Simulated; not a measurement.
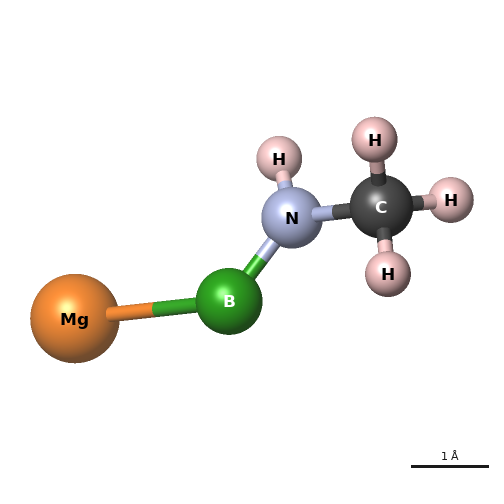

The picture shows a molecular structure as a ball-and-stick model.

Computed geometry: PBE0-D4/def2-TZVP optimisation. No frequency run is at hand to confirm it as a minimum.

Identify the structure.

Formula CH₄BMgN. The point group is Cs. Coordination: 1 C tetrahedral; 1 N trigonal planar; 1 B bent.

The parts below concern this one geometry. Atoms keep their numbers from picture to picture.

**Shape**

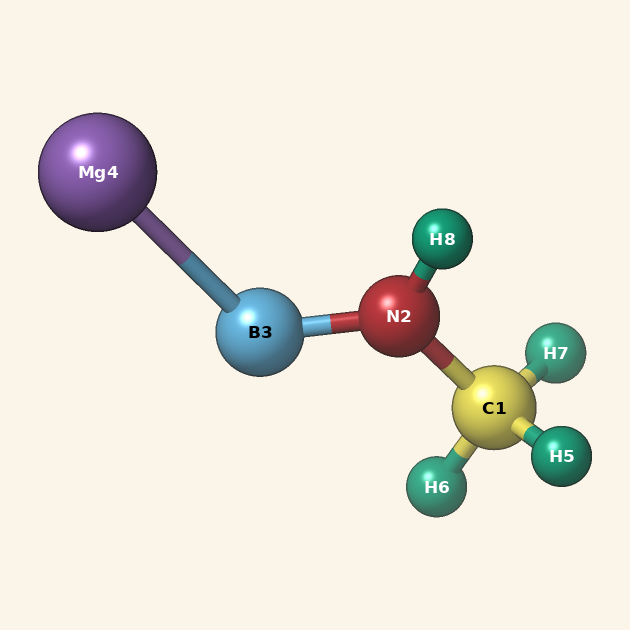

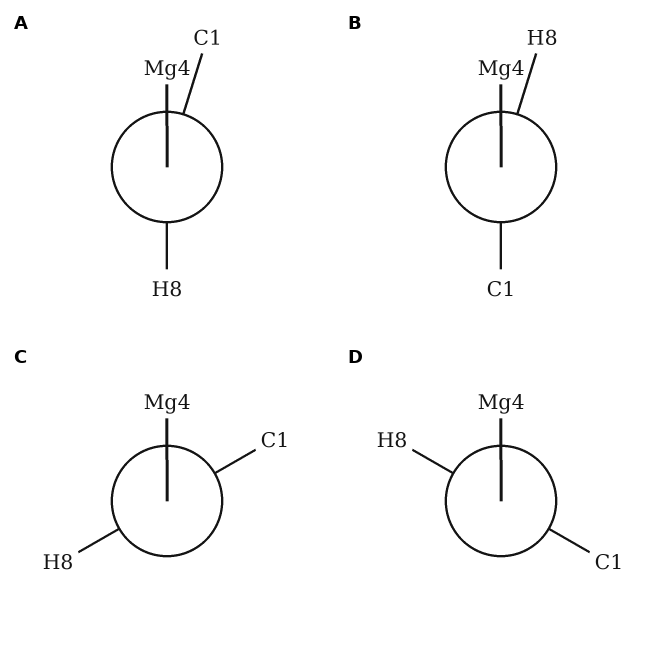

Depth is shown by fading: the farther an atom, the more it takes the colour of the background. Bonds that would overlap in a projection are set slightly apart. No frequency run is at hand to confirm it as a minimum.

Which Newman projection shows the view along B3–N2, with B3 in front?

Answer. B. The torsion angle Mg4–B3–N2–C1 is 180°, antiperiplanar (anti).

**Electronic properties**

No frequency run is at hand to confirm it as a minimum. Method: RKS PBE0-D4/def2-TZVPP.

What is the dispersion correction?

Answer. −13.5 kJ/mol.

Give the HOMO energy (Kohn–Sham orbital) at this level.

Answer. −4.32 eV.

Estimate the LUMO energy (Kohn–Sham orbital).

Answer. −1.70 eV.

**Dipole moment**

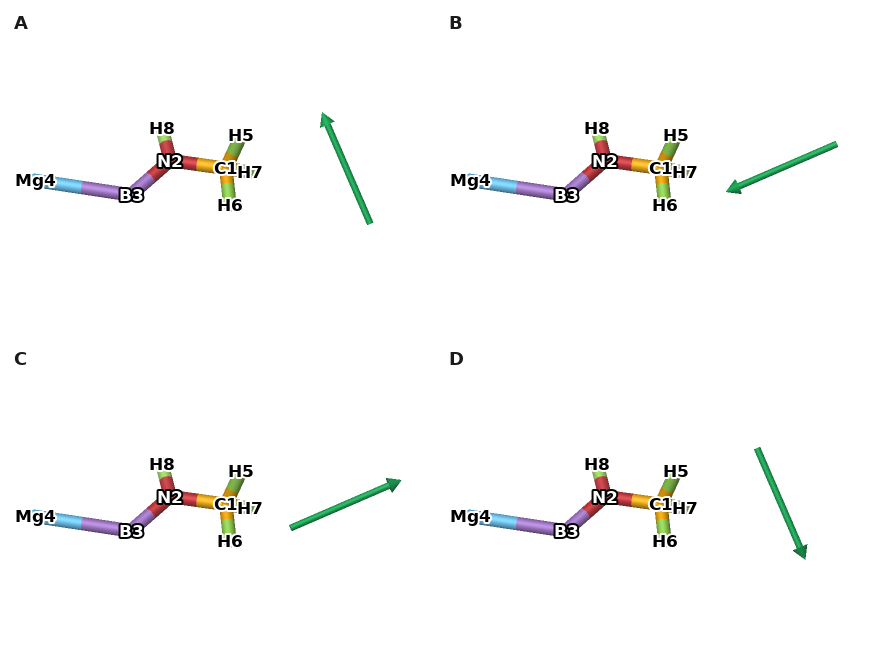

The same molecule four times, each with an arrow. No frequency run is at hand to confirm it as a minimum. Method: RKS PBE0-D4/def2-TZVP.

Which arrow points along the dipole moment, from the negative to the positive end?

Answer. C. The dipole moment is 3.19 D; it points from the side of Mg4 to the side of H5, H7 (the outermost atoms at the two ends).

**Charges**

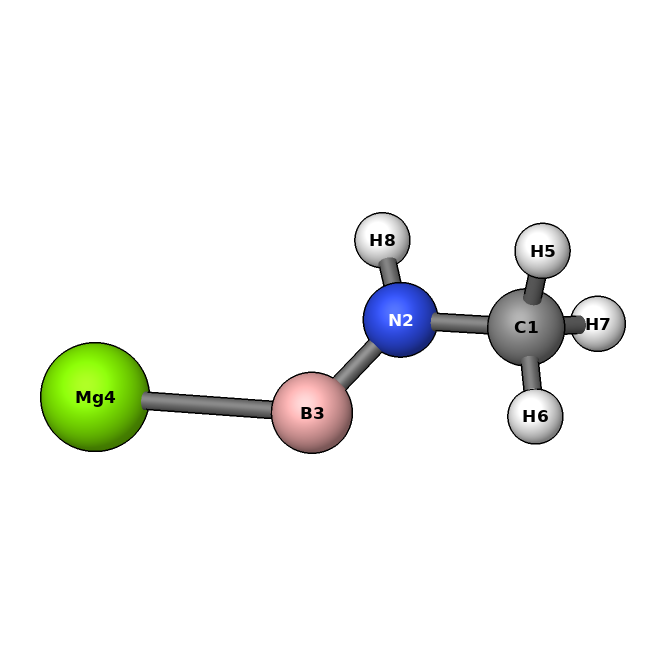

The questions are on Mulliken charges. No frequency run is at hand to confirm it as a minimum. Level of theory: RKS PBE0-D4/def2-TZVP.

Which atom carries the highest charge (most positive or least negative)?

Answer. H8 (0.24 e).

And the lowest?

Answer. C1 (−0.25 e).

List the Mulliken charges.

```json
{"atom": "C1", "value (e)": "−0.25"}
{"atom": "N2", "value (e)": "−0.19"}
{"atom": "B3", "value (e)": "−0.22"}
{"atom": "Mg4", "value (e)": "0.00"}
{"atom": "H5", "value (e)": "0.14"}
{"atom": "H6", "value (e)": "0.14"}
{"atom": "H7", "value (e)": "0.14"}
{"atom": "H8", "value (e)": "0.24"}
```

Mulliken values depend strongly on the basis set and can even reverse the polarity of a bond.

Wall times with 8 atoms in the input: PBE0-D4/def2-TZVPP, 2.4 s; PBE0-D4/def2-TZVP, 20 s. They ran on 2 threads of Intel Xeon Platinum 8375C. Launch command: `dft run in.yaml --threads 2 --pin off --events-out ev --progress --plain --max-ram 4352MiB`. Each time covers all that its run computed. The hosts were shared with other jobs. The program was a development build.
